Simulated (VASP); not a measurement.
# What a change does: single-point calculation on Cd$_{2}$C

System: Cd$_{2}$C (3 atoms in the cell).
Method of the first run: Kohn-Sham DFT of a periodic cell, PBE, VASP PAW PBE potentials, recommended, no spin polarisation (VASP 6.6.1).

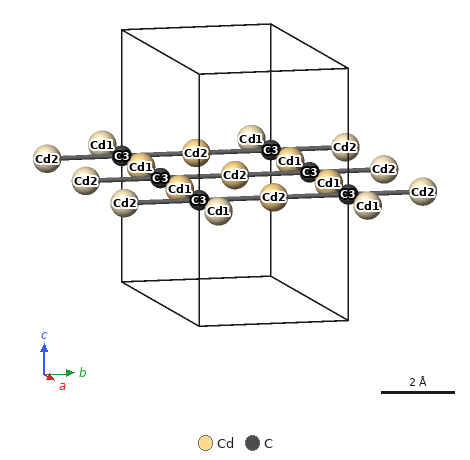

Fig. 1: The input geometry (ball-and-stick view of the 2 × 1 repeat of the cell, with the vacuum cut short, seen slightly off an axis; neighbours outside the cell are drawn fainter; atoms are numbered from 1 in the order of the input). Near neighbours in the crystal (not all of them lie inside the picture): Cd has 2 C at 2.12 Å; C has 4 Cd at 2.12 Å.

### INCAR, the first run
```
  PREC = Accurate
  ENCUT = 520
  EDIFF = 1E-6
  ISMEAR = 0
  SIGMA = 0.1
  LREAL = False
  LASPH = True
  NELM = 100
  ALGO = Fast
  ISIF = 2
  LWAVE = False
  LCHARG = False
  LDIPOL = True
  IDIPOL = 3
  DIPOL = 0.5 0.5 0.294
  GGA = PE
  NBANDS = 21
```

### KPOINTS, the first run
```
Automatic mesh
0
Gamma
  4 4 1
```

### POSCAR, the first run
```
Cd2C
1.0
    4.2305294683      0.0000000000      0.0000000000
    0.0000000000      4.2305294683      0.0000000000
    0.0000000000      0.0000000000     23.8000000000
Cd C
2 1
Direct
    0.5000000000      0.0000000000      0.2941176471
    0.0000000000      0.5000000000      0.2941176471
    0.0000000000      0.0000000000      0.2941176471
```

Command:
```bash
cat potpaw_PBE.64/Cd/POTCAR potpaw_PBE.64/C/POTCAR > POTCAR
mpirun -np 1 vasp_std > vasp.out
```

Hardware: 1 thread of Intel Xeon (Emerald Rapids), 64 GiB of memory available, shared host.

### OSZICAR and lines of OUTCAR (the first run)
```
N       E                     dE             d eps       ncg     rms          rms(c)
DAV:   1     0.219336538318E+03    0.21934E+03   -0.94159E+03   252   0.940E+02
DAV:   2     0.110920665660E+02   -0.20824E+03   -0.19984E+03   348   0.235E+02
DAV:   3    -0.953537114698E+01   -0.20627E+02   -0.20223E+02   352   0.848E+01
DAV:   4    -0.101481238160E+02   -0.61275E+00   -0.61171E+00   257   0.129E+01
DAV:   5    -0.101565584480E+02   -0.84346E-02   -0.84340E-02   297   0.147E+00    0.145E+01
RMM:   6    -0.707018322658E+01    0.30864E+01   -0.88510E+00   272   0.131E+01    0.746E+00
RMM:   7    -0.693331311877E+01    0.13687E+00   -0.49273E-01   266   0.401E+00    0.370E+00
RMM:   8    -0.692211737502E+01    0.11196E-01   -0.10689E-01   275   0.164E+00    0.835E-01
RMM:   9    -0.691616342435E+01    0.59540E-02   -0.11774E-02   293   0.696E-01    0.226E-01
RMM:  10    -0.691594407065E+01    0.21935E-03   -0.92217E-03   294   0.296E-01    0.104E-01
RMM:  11    -0.691638277734E+01   -0.43871E-03   -0.10600E-03   284   0.193E-01    0.564E-02
RMM:  12    -0.691634845272E+01    0.34325E-04   -0.17425E-04   293   0.704E-02    0.276E-02
RMM:  13    -0.691639845229E+01   -0.50000E-04   -0.10638E-04   301   0.386E-02    0.838E-03
RMM:  14    -0.691646115299E+01   -0.62701E-04   -0.18241E-05   259   0.144E-02    0.629E-03
RMM:  15    -0.691651767949E+01   -0.56526E-04   -0.53282E-06   253   0.863E-03    0.318E-03
RMM:  16    -0.691656177238E+01   -0.44093E-04   -0.82791E-06   269   0.771E-03    0.197E-03
RMM:  17    -0.691657798376E+01   -0.16211E-04   -0.92929E-07   194   0.290E-03    0.104E-03
RMM:  18    -0.691658967240E+01   -0.11689E-04   -0.41905E-07   199   0.218E-03    0.513E-04
RMM:  19    -0.691659454787E+01   -0.48755E-05   -0.10156E-07   159   0.119E-03    0.462E-04
RMM:  20    -0.691659766971E+01   -0.31218E-05   -0.75182E-08   155   0.126E-03    0.195E-04
RMM:  21    -0.691659804158E+01   -0.37187E-06   -0.18372E-08   140   0.117E-03
   1 F= -.69165980E+01 E0= -.69164730E+01  d E =-.250127E-03
[... from OUTCAR:]
  free energy    TOTEN  =        -6.91659804 eV
  energy without entropy =       -6.91634792  energy(sigma->0) =       -6.91647298
 E-fermi :  -3.1811     XC(G=0):  -1.9368     alpha+bet : -0.9260
  free  energy   TOTEN  =        -6.9165980416 eV
  energy  without entropy=       -6.9163479150  energy(sigma->0) =       -6.91647298
```

The input of the second run differs as follows (lines with − go, lines with + come):
```diff
-  SIGMA = 0.1
+  SIGMA = 0.02
-Automatic mesh
+regular mesh
-  4 4 1
+  8 8 1
```

What does this change do to the results?

The free energy of the second run is 5.5 meV per atom higher, the joint effect of these numerical settings. The gap on the mesh goes from 0.40 to 0.23 eV. The SCF takes 22 iterations against 21. The irreducible k-points go from 6 to 15. On the same kind of shared host the second run took about 2.4 times as long.

### OSZICAR and lines of OUTCAR (the second run)
```
N       E                     dE             d eps       ncg     rms          rms(c)
DAV:   1     0.222581937388E+03    0.22258E+03   -0.93673E+03   630   0.942E+02
DAV:   2     0.111901366971E+02   -0.21139E+03   -0.20174E+03   827   0.238E+02
DAV:   3    -0.966557195587E+01   -0.20856E+02   -0.20621E+02   864   0.840E+01
DAV:   4    -0.101574740077E+02   -0.49190E+00   -0.49112E+00   693   0.125E+01
DAV:   5    -0.101641088850E+02   -0.66349E-02   -0.66344E-02   747   0.136E+00    0.145E+01
RMM:   6    -0.710932502384E+01    0.30548E+01   -0.83499E+00   703   0.130E+01    0.748E+00
RMM:   7    -0.692476935222E+01    0.18456E+00   -0.54211E-01   665   0.420E+00    0.401E+00
RMM:   8    -0.690274333794E+01    0.22026E-01   -0.87225E-02   705   0.169E+00    0.582E-01
RMM:   9    -0.689903908982E+01    0.37042E-02   -0.11224E-02   755   0.705E-01    0.226E-01
RMM:  10    -0.689929574418E+01   -0.25665E-03   -0.33339E-03   761   0.233E-01    0.922E-02
RMM:  11    -0.689976001192E+01   -0.46427E-03   -0.83032E-04   742   0.176E-01    0.406E-02
RMM:  12    -0.689978434901E+01   -0.24337E-04   -0.12626E-04   746   0.687E-02    0.196E-02
RMM:  13    -0.689985807688E+01   -0.73728E-04   -0.46224E-05   747   0.325E-02    0.105E-02
RMM:  14    -0.689991799675E+01   -0.59920E-04   -0.42764E-05   672   0.179E-02    0.977E-03
RMM:  15    -0.689998860963E+01   -0.70613E-04   -0.12576E-05   685   0.126E-02    0.631E-03
RMM:  16    -0.690002934867E+01   -0.40739E-04   -0.43394E-06   646   0.703E-03    0.638E-03
RMM:  17    -0.690004967936E+01   -0.20331E-04   -0.55139E-06   674   0.842E-03    0.261E-03
RMM:  18    -0.690005903027E+01   -0.93509E-05   -0.47250E-07   555   0.333E-03    0.819E-04
RMM:  19    -0.690006498352E+01   -0.59533E-05   -0.19833E-07   441   0.149E-03    0.431E-04
RMM:  20    -0.690006885574E+01   -0.38722E-05   -0.55687E-08   376   0.867E-04    0.248E-04
RMM:  21    -0.690007036233E+01   -0.15066E-05   -0.38454E-08   356   0.735E-04    0.102E-04
RMM:  22    -0.690007047742E+01   -0.11508E-06   -0.22928E-09   287   0.709E-04
   1 F= -.69000705E+01 E0= -.69000705E+01  d E =-.239556E-11
[... from OUTCAR:]
  free energy    TOTEN  =        -6.90007048 eV
  energy without entropy =       -6.90007048  energy(sigma->0) =       -6.90007048
 E-fermi :  -3.0917     XC(G=0):  -1.9343     alpha+bet : -0.9260
  free  energy   TOTEN  =        -6.9000704774 eV
  energy  without entropy=       -6.9000704774  energy(sigma->0) =       -6.90007048
```

### The two runs side by side

| quantity | the first run | the second run |
| --- | --- | --- |
| outcome | converged | converged |
| free energy per atom (eV) | −2.3055 | −2.3000 |
| gap on the mesh (eV) | 0.40 | 0.23 |
| largest force (eV/Å) | 0.000 | 0.000 |
| SCF iterations | 21 | 22 |
| irreducible k-points | 6 | 15 |
| plane waves at Γ | 11504 | 11504 |

For both runs: Points of doubt noted for this run: truncated coulomb beside dipole correction.

Of two timed runs behind this (PBE single point; inputs of 3 atoms), the shorter took 41 s of wall time and the longer 99 s, on one MPI rank of Intel Xeon Platinum 8559C (Emerald Rapids). The machines were shared, so the times are rough.
